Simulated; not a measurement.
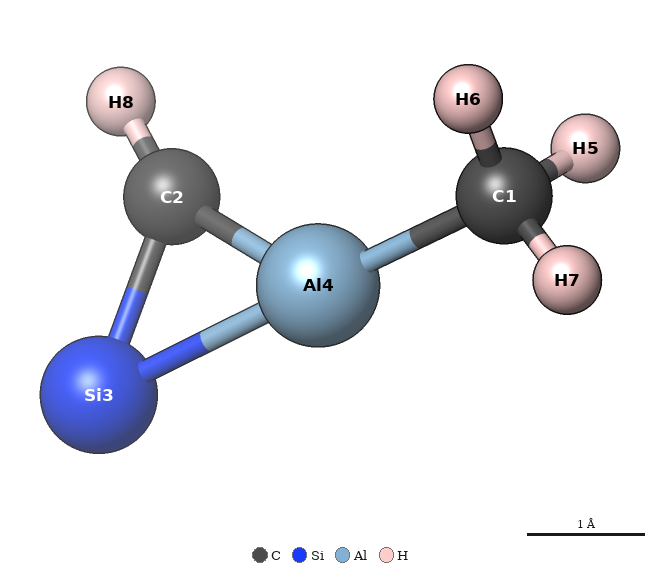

Orthographic view. Distant atoms are faded towards the background colour. The species has charge −1 and is a spin singlet. Computed geometry: PBE0-D4/def2-TZVPD optimisation. No frequency run is at hand to confirm it as a minimum.

Write a Z-matrix (Å, degrees) in the order of the atom numbers, with these reference atoms: 2 to 1; 3 to 2, 1; 4 to 2, 3, 1; 5 to 1, 4, 2; 6 to 1, 5, 4; 7 to 1, 5, 6; 8 to 2, 3, 4.

```
C  
C    1   3.532
Si   2   1.816   1   104.7
Al   2   1.871   3    79.7   1     0.0
H    1   1.097   4   109.9   2   -58.3
H    1   1.097   5   107.1   4  -119.2
H    1   1.093   5   108.1   6  -116.3
H    2   1.092   3   126.0   4   180.0
```

Time and hardware: the PBE0-D4/def2-TZVPD run behind this (8 atoms in its input) needed 30 s of wall time on 2 threads of Arm Neoverse V2. The host was shared with other jobs. The program was a development build.
